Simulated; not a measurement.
**BH5N2: molecular dynamics**

The plan is to follow the molecule's vibrations and see whether its bonds hold. The start is relaxed first. Runs: 250 steps of 0.5 fs under a Nosé-Hoover thermostat at 3000 K; 250 steps of 0.5 fs at constant energy, with velocities drawn for 3000 K. SMILES of the start: NBN.

All numbers below are computed with an electronic-structure code (RKS B3LYP/def2-SVP).

### Step 1. Starting point

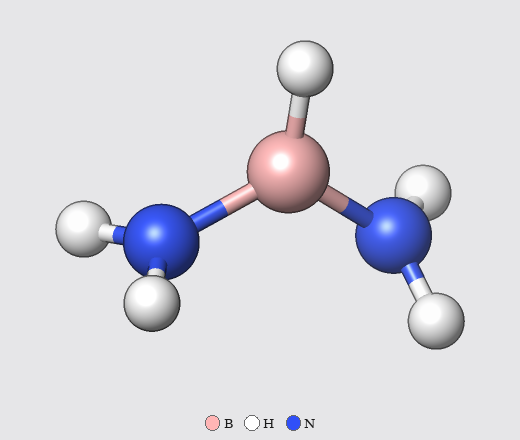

The starting structure, seen from a chosen angle (boron pink, hydrogen white, nitrogen blue).

As a file:

```xyz
8

B     0.0000    0.0000    0.0000
H     0.0000    0.0000    1.1900
N     1.3423    0.0000   -0.7750
H     1.8089   -0.9179   -1.0268
H     1.7937    0.9179   -1.0532
N    -1.3423    0.0000   -0.7750
H    -2.0112   -0.8164   -0.6764
H    -1.5914    0.8164   -1.4036
```

### Step 2. Preparing the start

The input, input.yaml:

```yaml
crystal:
  periodic: [false, false, false]
  atoms:
    - { symbol: B, position_ang: [0.0, 0.0, 0.0] }
    - { symbol: H, position_ang: [0.0, 0.0, 1.19] }
    - { symbol: "N", position_ang: [1.3423, 0.0, -0.775] }
    - { symbol: H, position_ang: [1.8089, -0.9179, -1.0268] }
    - { symbol: H, position_ang: [1.7937, 0.9179, -1.0532] }
    - { symbol: "N", position_ang: [-1.3423, 0.0, -0.775] }
    - { symbol: H, position_ang: [-2.0112, -0.8164, -0.6764] }
    - { symbol: H, position_ang: [-1.5914, 0.8164, -1.4036] }
basis:
  gaussian: { orbitals: def2-SVP }
hamiltonian:
  xc: b3lyp
relax:
  f_tol: 0.02
  max_steps: 40
output:
  orbitals: {}
```

Launch:

```console
> dft run input.yaml --threads 1 --pin off --max-ram 2048MiB --backend cpu --events-out ev --progress --plain --runs-dir out
```

The program printed, cut to the lines that bear on the results:

```text
Warning: RAYON_NUM_THREADS=1 ignored (pool sized by the plan → 1); use --threads N
[...]
Functional definition: B3LYP
[...]
763 factors; integrals over basis functions are off by at most 4.7e-4 eV
[...]
mean field -3734.97004214 eV, -137.2576173949 hartree, gradient 3.3e-5 eV, S^2 0.000000; 0 other end points of the search recorded, 0 dependent functions left out
[...]
reference -3734.97027401 eV, -137.2576259160 hartree; 12, 12 occupied and 55, 55 virtual orbitals, 763 factors
relax step   1: F+E_penalty+E_count = -3734.97004214 eV  Δ(F+E_penalty+E_count) = +0.000e0 eV  max|allowed force component| = 3.412e0 eV/Å  Δτ_max = 0.0000 Å  (25 SCF iters, accepted)
[...]
relax step   4: F+E_penalty+E_count = -3736.61775806 eV  Δ(F+E_penalty+E_count) = -2.874e-1 eV  max|allowed force component| = 8.127e-1 eV/Å  Δτ_max = 0.2000 Å  (27 SCF iters, accepted)
[...]
relax step   7: F+E_penalty+E_count = -3737.15265865 eV  Δ(F+E_penalty+E_count) = -1.517e-1 eV  max|allowed force component| = 1.739e0 eV/Å  Δτ_max = 0.1960 Å  (27 SCF iters, accepted)
[...]
relax step  10: F+E_penalty+E_count = -3737.44709962 eV  Δ(F+E_penalty+E_count) = -2.098e-2 eV  max|allowed force component| = 2.316e-1 eV/Å  Δτ_max = 0.1627 Å  (25 SCF iters, accepted)
[...]
relax step  11: F+E_penalty+E_count = -3737.45303739 eV  Δ(F+E_penalty+E_count) = -5.938e-3 eV  max|allowed force component| = 3.351e-2 eV/Å  Δτ_max = 0.0338 Å  (24 SCF iters, accepted)
[...]
relax step  12: F+E_penalty+E_count = -3737.45321749 eV  Δ(F+E_penalty+E_count) = -1.801e-4 eV  max|allowed force component| = 7.008e-3 eV/Å  Δτ_max = 0.0057 Å  (23 SCF iters, accepted)
763 factors; integrals over basis functions are off by at most 3.3e-4 eV
[...]
mean field -3737.45321749 eV, -137.3488724058 hartree, gradient 3.7e-5 eV, S^2 0.000000; 1 other end points of the search recorded, 0 dependent functions left out
[...]
reference -3737.45343769 eV, -137.3488804982 hartree; 12, 12 occupied and 55, 55 virtual orbitals, 763 factors
Total energy: -3737.45343769 eV, -137.3488804982 hartree
Atom 0 at    -0.001427    -0.249355    -0.159465 Å, force    -0.000127    -0.001660     0.001806 eV/Å
Atom 1 at    -0.005103    -0.883962     0.873098 Å, force     0.000191     0.003715    -0.005994 eV/Å
Atom 2 at     1.246285     0.068482    -0.745041 Å, force    -0.006962    -0.003112     0.006345 eV/Å
Atom 3 at     2.120422    -0.217530    -0.326941 Å, force     0.006044    -0.000685     0.000455 eV/Å
Atom 4 at     1.362454     0.592661    -1.603839 Å, force    -0.002250     0.002832    -0.004574 eV/Å
Atom 5 at    -1.245131     0.133291    -0.713978 Å, force     0.007008    -0.003351     0.006104 eV/Å
Atom 6 at    -2.122255    -0.107262    -0.274073 Å, force    -0.006059    -0.000173     0.000527 eV/Å
Atom 7 at    -1.355243     0.663676    -1.569761 Å, force     0.002155     0.002434    -0.004670 eV/Å
Dipole moment:     0.000985     0.168998    -0.274206 e Å
```

Run time: 17 s. Hardware: 1 thread of Arm Neoverse V2, shared host; peak memory 0.12 GiB.

Relaxation path:

```tsv
step	energy from step 1 (eV)	largest force component (eV/Å)
1	0.0000	3.4118
2	-0.8200	1.5188
3	-1.3604	0.9792
4	-1.6477	0.8127
5	-1.8280	1.4800
6	-2.0309	1.1085
7	-2.1826	1.7389
8	-2.3544	0.8747
9	-2.4561	0.3007
10	-2.4771	0.2316
11	-2.4830	0.0335
12	-2.4832	0.0070
```

Step 1 is the start.

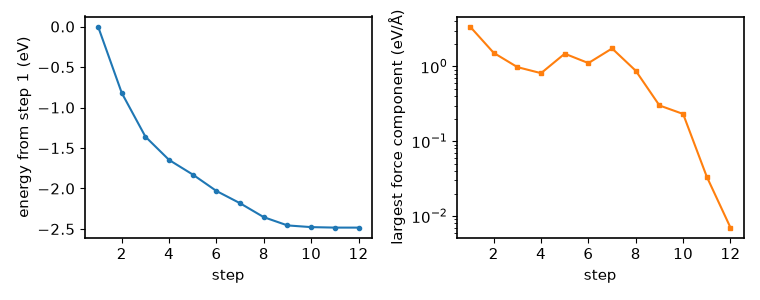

How energy and force went from step to step.

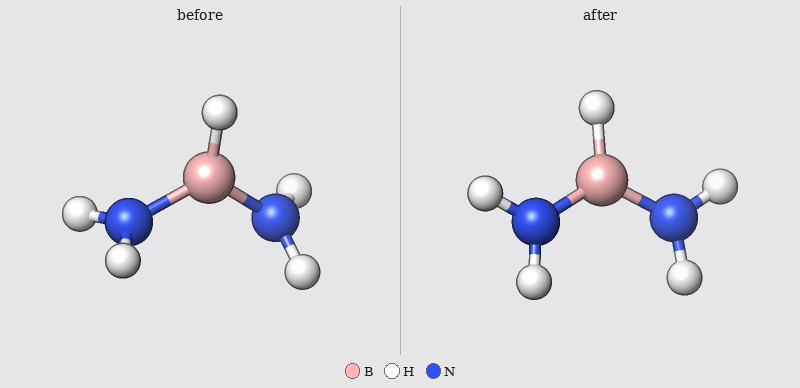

The structure before (left) and after (right), drawn at the same scale.

After: Bond lengths: B1–H2 1.212 Å, B1–N3 1.414 Å, N3–H4 1.010 Å, N3–H5 1.013 Å, B1–N6 1.414 Å, N6–H7 1.010 Å, N6–H8 1.013 Å. Angles: H2–B1–N3 118.2°, H2–B1–N6 118.2°, N3–B1–N6 123.5°, B1–N3–H4 121.9°, B1–N3–H5 124.6°, H4–N3–H5 113.5°, B1–N6–H7 121.9°, B1–N6–H8 124.6°, H7–N6–H8 113.5°.

### Step 3. Run 1

250 steps of 0.5 fs under a Nosé-Hoover thermostat at 3000 K, from the relaxed start.

The input, input.yaml:

```yaml
crystal:
  periodic: [false, false, false]
  atoms:
    - { symbol: B, position_ang: [-0.001427, -0.249355, -0.159465] }
    - { symbol: H, position_ang: [-0.005103, -0.883962, 0.873098] }
    - { symbol: "N", position_ang: [1.246285, 0.068482, -0.745041] }
    - { symbol: H, position_ang: [2.120422, -0.21753, -0.326941] }
    - { symbol: H, position_ang: [1.362454, 0.592661, -1.603839] }
    - { symbol: "N", position_ang: [-1.245131, 0.133291, -0.713978] }
    - { symbol: H, position_ang: [-2.122255, -0.107262, -0.274073] }
    - { symbol: H, position_ang: [-1.355243, 0.663676, -1.569761] }
basis:
  gaussian: { orbitals: def2-SVP }
hamiltonian:
  xc: b3lyp
md:
  timestep: 0.5
  n_steps: 250
  ensemble: nvt_nose_hoover
  temperature: 3000.0
  initial_velocities: maxwell_boltzmann
  seed: 602602
  nose_hoover: { tau: 300.0, chain_length: 1 }
```

Launch:

```console
> dft run input.yaml --threads 1 --pin off --max-ram 2048MiB --backend cpu --events-out ev --progress --plain --runs-dir out
```

The program printed, cut to the lines that bear on the results:

```text
Warning: RAYON_NUM_THREADS=1 ignored (pool sized by the plan → 1); use --threads N
[...]
[... 1 set-up line as earlier in the session ...]
[...]
759 factors; integrals over basis functions are off by at most 2.4e-4 eV
[...]
mean field -3737.45322228 eV, -137.3488725819 hartree, gradient 5.7e-5 eV, S^2 0.000000; 0 other end points of the search recorded, 0 dependent functions left out
[...]
reference -3737.45344703 eV, -137.3488808415 hartree; 12, 12 occupied and 55, 55 virtual orbitals, 759 factors
md step     0: t =     0.00 fs  T =  3000.0 K  F+E_penalty+E_count = -3737.45322228 eV  E_kin = 2.326680 eV  conserved = -3735.12654230 eV  (23 SCF iters)
[...]
md step    18: t =     9.00 fs  T =  1525.8 K  F+E_penalty+E_count = -3736.30703977 eV  E_kin = 1.183353 eV  conserved = -3735.12400431 eV  (24 SCF iters)
[...]
md step    36: t =    18.00 fs  T =   988.6 K  F+E_penalty+E_count = -3735.88136040 eV  E_kin = 0.766745 eV  conserved = -3735.11592603 eV  (24 SCF iters)
[...]
md step    54: t =    27.00 fs  T =  1662.8 K  F+E_penalty+E_count = -3736.40613526 eV  E_kin = 1.289618 eV  conserved = -3735.12066800 eV  (24 SCF iters)
[...]
md step    72: t =    36.00 fs  T =  1994.2 K  F+E_penalty+E_count = -3736.65851983 eV  E_kin = 1.546593 eV  conserved = -3735.12023339 eV  (24 SCF iters)
md step    73: t =    36.50 fs  T =  1897.9 K  F+E_penalty+E_count = -3736.58407253 eV  E_kin = 1.471941 eV  conserved = -3735.12073144 eV  (23 SCF iters)
md step    74: t =    37.00 fs  T =  1750.7 K  F+E_penalty+E_count = -3736.46926190 eV  E_kin = 1.357747 eV  conserved = -3735.12039238 eV  (23 SCF iters)
```

### Step 4. The output, continued: dynamics from the start

Output, continued, cut to the lines that bear on the results:

```text
md step    75: t =    37.50 fs  T =  1562.8 K  F+E_penalty+E_count = -3736.32175039 eV  E_kin = 1.212080 eV  conserved = -3735.11880300 eV  (23 SCF iters)
[...]
md step    99: t =    49.50 fs  T =  1557.3 K  F+E_penalty+E_count = -3736.31210160 eV  E_kin = 1.207801 eV  conserved = -3735.11962448 eV  (24 SCF iters)
[...]
md step   123: t =    61.50 fs  T =  1754.2 K  F+E_penalty+E_count = -3736.45525988 eV  E_kin = 1.360503 eV  conserved = -3735.11913044 eV  (24 SCF iters)
[...]
md step   147: t =    73.50 fs  T =  1459.5 K  F+E_penalty+E_count = -3736.21505609 eV  E_kin = 1.131917 eV  conserved = -3735.11651453 eV  (23 SCF iters)
[...]
md step   171: t =    85.50 fs  T =  1761.3 K  F+E_penalty+E_count = -3736.43790745 eV  E_kin = 1.365980 eV  conserved = -3735.11962275 eV  (24 SCF iters)
md step   172: t =    86.00 fs  T =  1750.6 K  F+E_penalty+E_count = -3736.42962106 eV  E_kin = 1.357687 eV  conserved = -3735.12025811 eV  (24 SCF iters)
```

### Step 5. The output, continued: dynamics from the start

The log, continued, cut to the lines that bear on the results:

```text
md step   173: t =    86.50 fs  T =  1686.8 K  F+E_penalty+E_count = -3736.37895729 eV  E_kin = 1.308240 eV  conserved = -3735.11965932 eV  (24 SCF iters)
[...]
md step   192: t =    96.00 fs  T =  1875.1 K  F+E_penalty+E_count = -3736.51429656 eV  E_kin = 1.454281 eV  conserved = -3735.12040057 eV  (24 SCF iters)
[...]
md step   211: t =   105.50 fs  T =  1267.7 K  F+E_penalty+E_count = -3736.02920850 eV  E_kin = 0.983192 eV  conserved = -3735.11701686 eV  (23 SCF iters)
[...]
md step   230: t =   115.00 fs  T =  1383.1 K  F+E_penalty+E_count = -3736.10647684 eV  E_kin = 1.072693 eV  conserved = -3735.11774234 eV  (24 SCF iters)
[...]
md step   249: t =   124.50 fs  T =  1578.7 K  F+E_penalty+E_count = -3736.23664659 eV  E_kin = 1.224407 eV  conserved = -3735.11500791 eV  (24 SCF iters)
[...]
md step   250: t =   125.00 fs  T =  1367.7 K  F+E_penalty+E_count = -3736.07015372 eV  E_kin = 1.060770 eV  conserved = -3735.11291234 eV  (24 SCF iters)
Total energy: -3736.07037709 eV, -137.2980539585 hartree
Atom 0 at     0.031235    -0.348823    -0.128502 Å, force    -0.504325     1.015513    -0.824361 eV/Å
Atom 1 at     0.285399    -1.065222     0.932542 Å, force    -1.102544     1.016273    -1.313163 eV/Å
Atom 2 at     1.285830     0.091618    -0.744692 Å, force    -4.286945     0.910468    -3.069863 eV/Å
Atom 3 at     2.130231    -0.103796    -0.344738 Å, force     2.791678    -0.795479     1.318778 eV/Å
Atom 4 at     1.382044     0.489674    -1.744692 Å, force    -0.350182    -0.725390     2.351849 eV/Å
Atom 5 at    -1.311460     0.202846    -0.691339 Å, force    -0.575412    -1.056545    -0.906352 eV/Å
Atom 6 at    -2.360669    -0.046713    -0.728906 Å, force     2.230516    -0.603598     1.893125 eV/Å
Atom 7 at    -1.414807     0.552329    -1.667208 Å, force     1.797214     0.238758     0.549987 eV/Å
Dipole moment:     0.044289     0.033404    -0.406889 e Å
```

Wall time 5.1 min (1 thread of Arm Neoverse V2, shared host); peak memory 0.11 GiB.

### Step 6. What the atoms did

The trajectory, every 13 steps (energies from step 0):

```tsv
time (fs)	T (K)	potential energy change (meV/atom)	conserved energy change (meV/atom)
0.0	3000	0.0	0.00
6.5	1384	158.1	1.39
13.0	1223	173.0	0.63
19.5	1456	150.8	0.88
26.0	1518	145.3	1.12
32.5	1798	118.2	0.88
39.0	1127	184.3	1.54
45.5	1304	167.3	1.25
52.0	1424	156.2	1.34
58.5	1474	151.9	1.17
65.0	1709	129.6	1.03
71.5	911	207.9	1.39
78.0	1800	122.5	1.27
84.5	1678	135.2	1.23
91.0	1588	144.6	0.93
97.5	1612	143.7	1.38
104.0	1168	187.3	1.03
110.5	1590	147.5	1.03
117.0	1595	148.4	1.33
123.5	2058	104.7	0.77
125.0	1368	172.9	1.70
```

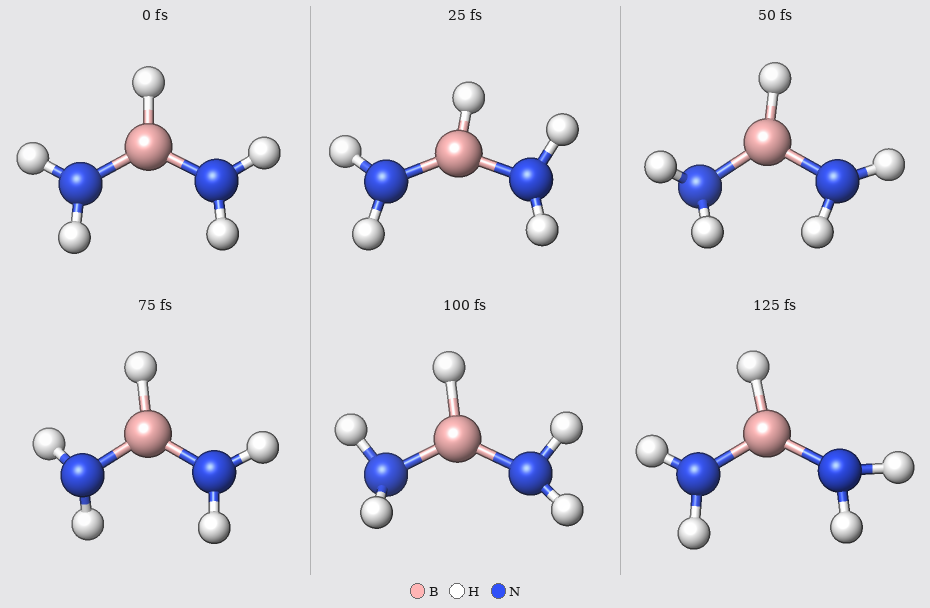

The system at six times, viewed from a chosen angle. Sticks join atoms within a bonding distance in each frame.

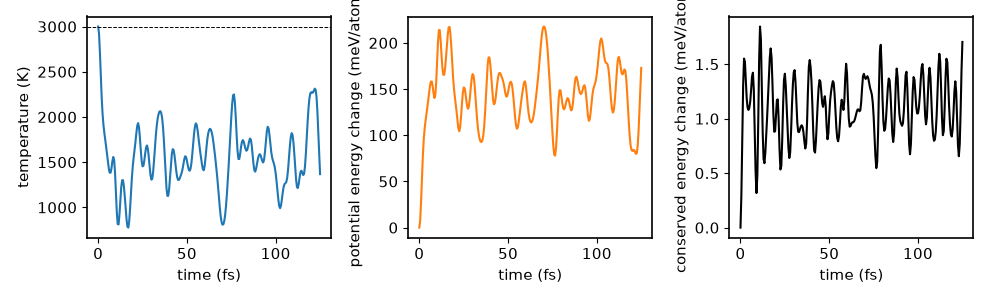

Traces against time; each panel has its own scale. The dashed line is the set temperature.

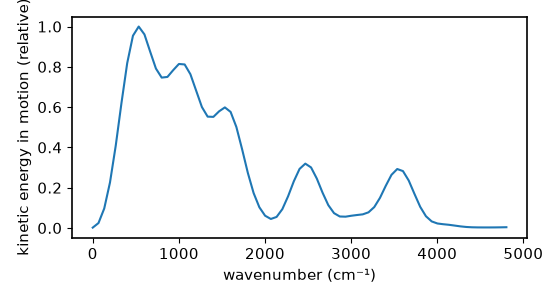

Power spectrum of the mass-weighted velocities; a run of 125 fs resolves no finer than about 530 cm⁻¹.

Maxima of the velocity power spectrum (cm⁻¹, relative height; resolution about 530 cm⁻¹): 530 (100), 1000 (81), 1530 (60), 2470 (32), 3540 (29).

### Step 7. Positions and forces

Positions (Å) and forces (eV/Å):

```xyz
8
time_fs=15.5 T=987 dE=1.5714
B    -0.039   -0.218   -0.264    1.656   -0.655    2.595
H     0.035   -0.998    0.848   -0.417    1.383   -1.717
N     1.436    0.160   -0.673   -3.013   -3.715   -0.064
H     1.822   -0.848   -0.482   -0.162    2.384   -0.276
H     1.408    0.171   -1.700    0.455    0.544   -0.151
N    -1.356    0.083   -0.703   -1.710    0.627    1.192
H    -2.257    0.204   -0.131    2.267   -1.264    0.040
H    -1.704    0.606   -1.474    0.924    0.697   -1.619
8
time_fs=31.0 T=1399 dE=1.2583
B     0.042   -0.139   -0.243   -5.540   -2.299    3.799
H    -0.067   -0.843    0.976    0.465    1.159   -2.179
N     1.250    0.021   -0.722    4.368    3.470   -4.526
H     2.054   -0.260   -0.296    2.269   -1.833    2.531
H     1.760    0.697   -1.373   -2.232   -0.747    0.203
N    -1.294    0.097   -0.720    0.862    0.830   -0.608
H    -1.952   -0.264   -0.039   -0.560    0.425   -0.501
H    -1.628    0.698   -1.515    0.368   -1.005    1.280
8
time_fs=47.0 T=1380 dE=1.2798
B    -0.012   -0.248   -0.083   -0.325   -0.722    0.352
H     0.022   -0.833    1.146   -0.135    0.891   -2.310
N     1.289   -0.008   -0.839   -0.669    1.413    3.721
H     1.952    0.385   -0.075   -0.786   -1.359   -1.407
H     1.112    0.874   -1.308    0.042    0.236   -1.094
N    -1.278    0.148   -0.726    6.411    0.922    0.479
H    -2.104   -0.278   -0.492   -2.849   -0.667    0.137
H    -1.009    0.750   -1.521   -1.690   -0.714    0.121
8
time_fs=62.5 T=1857 dE=0.9196
B    -0.025   -0.347   -0.100    2.173   -0.188    1.122
H    -0.065   -1.047    0.906    0.019    0.451   -0.214
N     1.149    0.139   -0.746    2.888   -0.939    0.402
H     2.173    0.000   -0.471   -2.217   -0.056   -0.591
H     0.996    0.157   -1.753    0.641    0.478    0.018
N    -1.113    0.185   -0.715   -6.875   -1.151    0.730
H    -2.148   -0.121   -0.524    2.665    0.467    0.200
H    -1.184    0.405   -1.669    0.706    0.938   -1.666
8
time_fs=78.0 T=1800 dE=0.9799
B     0.014   -0.285   -0.150   -1.272    2.024   -1.556
H     0.007   -0.906    0.782    0.090   -1.432    2.168
N     1.250    0.160   -0.723   -2.893    1.229   -2.495
H     1.820   -0.520   -0.356    3.031   -1.885    0.248
H     1.138    0.166   -1.790    0.941    0.010    1.976
N    -1.220    0.100   -0.710   -2.372    1.631   -1.737
H    -2.239    0.118   -0.497    1.309   -1.077    1.081
H    -1.300    0.762   -1.508    1.167   -0.499    0.315
8
time_fs=94.0 T=1620 dE=1.1377
B    -0.026   -0.165   -0.157    1.657    0.546   -2.729
H     0.109   -0.743    0.839   -0.664   -0.884    1.202
N     1.346    0.024   -0.749    0.180   -0.595    1.460
H     2.315   -0.281   -0.375   -2.728    0.189    0.037
H     1.616    0.779   -1.332   -0.354    0.942   -1.279
N    -1.364    0.092   -0.747    5.058    2.008   -1.817
H    -1.962   -0.272   -0.090   -2.996   -0.312    1.333
H    -1.552    0.863   -1.470   -0.153   -1.895    1.795
8
time_fs=109.5 T=1801 dE=1.0129
B     0.013   -0.197   -0.277   -2.022   -1.383    2.608
H    -0.233   -0.767    0.810    1.282    0.072   -0.136
N     1.270   -0.002   -0.768    3.867    1.081    1.274
H     1.901    0.032    0.080   -0.507   -0.893   -1.132
H     1.497    0.924   -1.100   -0.388    0.327   -1.211
N    -1.252    0.137   -0.687   -2.262    0.084    0.121
H    -1.882   -0.113    0.103   -0.036    0.398   -1.619
H    -1.675    0.332   -1.587    0.066    0.315    0.094
8
time_fs=125.0 T=1368 dE=1.3831
B     0.031   -0.349   -0.129   -0.504    1.016   -0.824
H     0.285   -1.065    0.932   -1.103    1.016   -1.313
N     1.286    0.092   -0.745   -4.287    0.910   -3.070
H     2.130   -0.104   -0.345    2.792   -0.795    1.319
H     1.382    0.490   -1.745   -0.350   -0.725    2.352
N    -1.312    0.203   -0.691   -0.575   -1.056   -0.906
H    -2.361   -0.047   -0.729    2.231   -0.604    1.893
H    -1.415    0.552   -1.667    1.797    0.239    0.550
```

Reading of run 1. Against a set 3000 K the second half averages 1577 K with a spread of 356 K; 146 meV/atom has gone into potential energy, and a thermostat that acts over some 300 fs has not made it up in 125 fs. The conserved energy strays from its start by at most 1.85 meV/atom, 1.2 % of the mean kinetic energy, so a step of 0.5 fs is short enough over this time. The bonds all hold.

### Step 8. Run 2

250 steps of 0.5 fs at constant energy, with velocities drawn for 3000 K, from the relaxed start. H is given a mass of 3.016 u.

Edit input.yaml of step 3 so:

```diff
@@ -18,6 +18,6 @@
   n_steps: 250
-  ensemble: nvt_nose_hoover
+  ensemble: nve
   temperature: 3000.0
   initial_velocities: maxwell_boltzmann
-  seed: 602602
-  nose_hoover: { tau: 300.0, chain_length: 1 }
+  seed: 383153
+  masses: [{ species: H, mass: 3.016 }]
```

Launch:

```console
> dft run input.yaml --threads 1 --pin off --max-ram 2048MiB --backend cpu --events-out ev --progress --plain --runs-dir out
```

The program printed, cut to the lines that bear on the results:

```text
Warning: RAYON_NUM_THREADS=1 ignored (pool sized by the plan → 1); use --threads N
[...]
[... 1 set-up line as earlier in the session ...]
[...]
759 factors; integrals over basis functions are off by at most 2.4e-4 eV
[...]
mean field -3737.45322228 eV, -137.3488725819 hartree, gradient 5.7e-5 eV, S^2 0.000000; 0 other end points of the search recorded, 0 dependent functions left out
[...]
reference -3737.45344703 eV, -137.3488808415 hartree; 12, 12 occupied and 55, 55 virtual orbitals, 759 factors
md step     0: t =     0.00 fs  T =  3000.0 K  F+E_penalty+E_count = -3737.45322228 eV  E_kin = 2.326680 eV  conserved = -3735.12654230 eV  (23 SCF iters)
[...]
md step    18: t =     9.00 fs  T =  2050.9 K  F+E_penalty+E_count = -3736.71503139 eV  E_kin = 1.590583 eV  conserved = -3735.12444814 eV  (24 SCF iters)
[...]
md step    36: t =    18.00 fs  T =  1057.1 K  F+E_penalty+E_count = -3735.94131744 eV  E_kin = 0.819858 eV  conserved = -3735.12145944 eV  (24 SCF iters)
[...]
md step    54: t =    27.00 fs  T =  1035.0 K  F+E_penalty+E_count = -3735.92634974 eV  E_kin = 0.802741 eV  conserved = -3735.12360883 eV  (24 SCF iters)
[...]
md step    72: t =    36.00 fs  T =   787.9 K  F+E_penalty+E_count = -3735.73122068 eV  E_kin = 0.611056 eV  conserved = -3735.12016461 eV  (24 SCF iters)
md step    73: t =    36.50 fs  T =   754.9 K  F+E_penalty+E_count = -3735.70574107 eV  E_kin = 0.585494 eV  conserved = -3735.12024735 eV  (24 SCF iters)
md step    74: t =    37.00 fs  T =   762.1 K  F+E_penalty+E_count = -3735.71151205 eV  E_kin = 0.591033 eV  conserved = -3735.12047869 eV  (24 SCF iters)
```

### Step 9. The log goes on: dynamics from the start

Output, continued, cut to the lines that bear on the results:

```text
md step    75: t =    37.50 fs  T =   804.8 K  F+E_penalty+E_count = -3735.74492865 eV  E_kin = 0.624141 eV  conserved = -3735.12078797 eV  (24 SCF iters)
[...]
md step    99: t =    49.50 fs  T =  1761.5 K  F+E_penalty+E_count = -3736.48904512 eV  E_kin = 1.366129 eV  conserved = -3735.12291661 eV  (23 SCF iters)
[...]
md step   123: t =    61.50 fs  T =  1648.9 K  F+E_penalty+E_count = -3736.39945523 eV  E_kin = 1.278848 eV  conserved = -3735.12060752 eV  (23 SCF iters)
[...]
md step   147: t =    73.50 fs  T =  1992.6 K  F+E_penalty+E_count = -3736.66959766 eV  E_kin = 1.545414 eV  conserved = -3735.12418363 eV  (24 SCF iters)
[...]
md step   171: t =    85.50 fs  T =   742.0 K  F+E_penalty+E_count = -3735.69683945 eV  E_kin = 0.575427 eV  conserved = -3735.12141200 eV  (24 SCF iters)
md step   172: t =    86.00 fs  T =   745.5 K  F+E_penalty+E_count = -3735.69970068 eV  E_kin = 0.578205 eV  conserved = -3735.12149546 eV  (24 SCF iters)
```

(Continued in part 2 of 2.)
